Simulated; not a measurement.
# FCI/STO-3G run of [NO2]− (nitrite)

Aim: the vertical singlet–triplet gap of [NO2]− (nitrite) at FCI/STO-3G, from 2 runs. 

Program for the calculation: unnamed code.

13 further runs of the same task are left out: 11 that didn't finish, 2 set aside as unsound or not needed.

## 1. The system as given

[NO2]−: 3 atoms, total charge -1, spin state singlet. SMILES: `O=N[O-]`. Geometry: relaxed at PBE0-D4/def2-TZVPD.

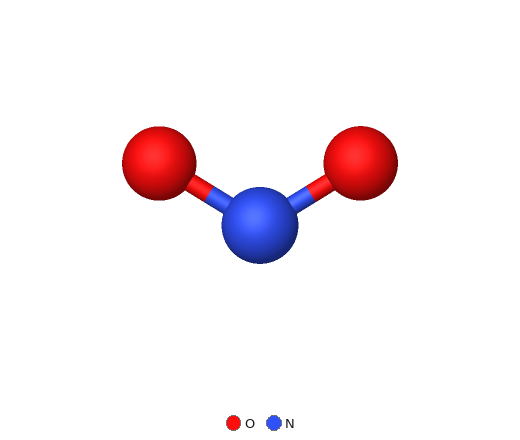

The structure, seen from a chosen angle (oxygen red, nitrogen blue).

## 2. The energy at FCI/STO-3G

Input file run.yaml:

```yaml
crystal:
  periodic: [false, false, false]
  atoms:
    - {symbol: O, position_ang: [0.322840, 0.992650, 0.287620]}
    - {symbol: "N", position_ang: [0.325750, -0.245400, 0.151990]}
    - {symbol: O, position_ang: [-0.648590, -0.747260, -0.439610]}
basis:
  gaussian: {orbitals: STO-3G}
total_charge: -1
correlation: {method: fci, frozen_orbitals: {"N": 1, O: 1}}
accuracy: high
```

On the command line:

```bash
$ dft run run.yaml --threads 1 --pin off --max-ram 3480MiB --events-out events.jsonl --progress --plain --runs-dir runs
```

Standard output:

```text
Warning: RAYON_NUM_THREADS=1 ignored (pool sized by the plan → 1); use --threads N
Functional definition: HF
  name "HF"
  exchange = exact_x
  correlation = 0
252 factors; integrals over basis functions are off by at most 3.8e-8 eV
mean field evaluation 1: about -5470.6289 eV, gradient 3.2e1 eV
mean field evaluation 2: about -5470.7785 eV, gradient 3.2e1 eV
mean field evaluation 4: about -5473.7184 eV, gradient 1.3e0 eV
mean field evaluation 8: about -5473.7274 eV, gradient 5.0e-2 eV
mean field -5473.72742164 eV, -201.1557725196 hartree, gradient 1.2e-8 eV, S^2 0.000000; 0 other end points of the search recorded, 0 dependent functions left out; unrestricted orbitals would lower it
mean field evaluation 16: about -5473.5719 eV, gradient 8.0e0 eV
3 core orbitals not correlated: weight in the atoms' cores, before any rotation towards them, 1.000 or more for the frozen orbitals, at most 0.000 for the correlated occupied ones
reference -5473.72742164 eV, -201.1557725196 hartree; 9, 9 occupied and 3, 3 virtual orbitals, 252 factors
state -5478.51782253 eV, -201.3318165051 hartree
Total energy: -5478.51782253 eV, -201.3318165051 hartree
```

Wall time 0.44 s (1 thread of Arm Neoverse V1, shared host).

## 3. The triplet at the same level

Input file molecule.yaml:

```yaml
crystal:
  periodic: [false, false, false]
  atoms:
    - {symbol: O, position_ang: [0.322840, 0.992650, 0.287620]}
    - {symbol: "N", position_ang: [0.325750, -0.245400, 0.151990]}
    - {symbol: O, position_ang: [-0.648590, -0.747260, -0.439610]}
basis:
  gaussian: {orbitals: STO-3G}
total_charge: -1
magnetization: {spin_polarized: true, initial_magnetization: 2}
correlation: {method: fci, frozen_orbitals: {"N": 1, O: 1}}
accuracy: high
```

On the command line:

```bash
$ dft run molecule.yaml --threads 1 --pin off --max-ram 3480MiB --events-out events.jsonl --progress --plain --runs-dir runs
```

Standard output:

```text
Warning: RAYON_NUM_THREADS=1 ignored (pool sized by the plan → 1); use --threads N
[... 4 set-up lines as earlier in the session ...]
252 factors; integrals over basis functions are off by at most 3.8e-8 eV
mean field evaluation 1: about -5470.7758 eV, gradient 1.6e1 eV
mean field evaluation 2: about -5470.9675 eV, gradient 1.6e1 eV
mean field evaluation 4: about -5472.4552 eV, gradient 1.5e0 eV
mean field evaluation 8: about -5472.4953 eV, gradient 1.3e-2 eV
mean field evaluation 16: about -5472.7121 eV, gradient 2.1e-1 eV
mean field evaluation 32: about -5472.7122 eV, gradient 4.4e-5 eV
mean field evaluation 64: about -5472.7121 eV, gradient 3.2e-2 eV
mean field evaluation 96: about -5472.6798 eV, gradient 1.9e-1 eV
mean field evaluation 128: about -5472.4592 eV, gradient 1.3e-4 eV
mean field -5472.71217811 eV, -201.1184630081 hartree, gradient 2.1e-8 eV, S^2 2.006151; 9 other end points of the search recorded, 0 dependent functions left out
determinant -5472.71217811 eV, -201.1184630081 hartree, with singles and doubles -5475.92366743 eV, -201.2364830636 hartree
determinant -5472.71214947 eV, -201.1184619556 hartree, with singles and doubles -5475.92366628 eV, -201.2364830214 hartree
determinant -5472.45917877 eV, -201.1091654539 hartree, with singles and doubles -5474.78676064 eV, -201.1947025099 hartree
determinant -5472.71217811 eV, -201.1184630081 hartree, with singles and doubles -5475.97889440 eV, -201.2385126172 hartree
determinant -5472.71214947 eV, -201.1184619556 hartree, with singles and doubles -5475.97889315 eV, -201.2385125716 hartree
3 core orbitals not correlated: weight in the atoms' cores, before any rotation towards them, 1.000 or more for the frozen orbitals, at most 0.000 for the correlated occupied ones
reference -5472.64683940 eV, -201.1160618547 hartree; 10, 8 occupied and 2, 4 virtual orbitals, 252 factors
state -5476.20086428 eV, -201.2466698602 hartree
Total energy: -5476.20086428 eV, -201.2466698602 hartree
```

Wall time 1.3 s (1 thread of Arm Neoverse V1, shared host).

## 4. Summary of results

Level: FCI/STO-3G, 3 core orbitals frozen.

```
                                            quantity          value
                               singlet: total energy  -201.33182 Eh
singlet: correlation energy (3 core orbitals frozen)     -176.0 mEh
                               triplet: total energy  -201.24667 Eh
triplet: correlation energy (3 core orbitals frozen)     -130.6 mEh
    vertical energy of the triplet above the singlet       2.317 eV
```

At this shape the triplet lies 2.32 eV (53 kcal/mol) above the singlet. In a minimal basis such a difference can be off by several eV, whatever the method. The restricted solution (singlet) is unstable to spin breaking: an unrestricted one lies lower.
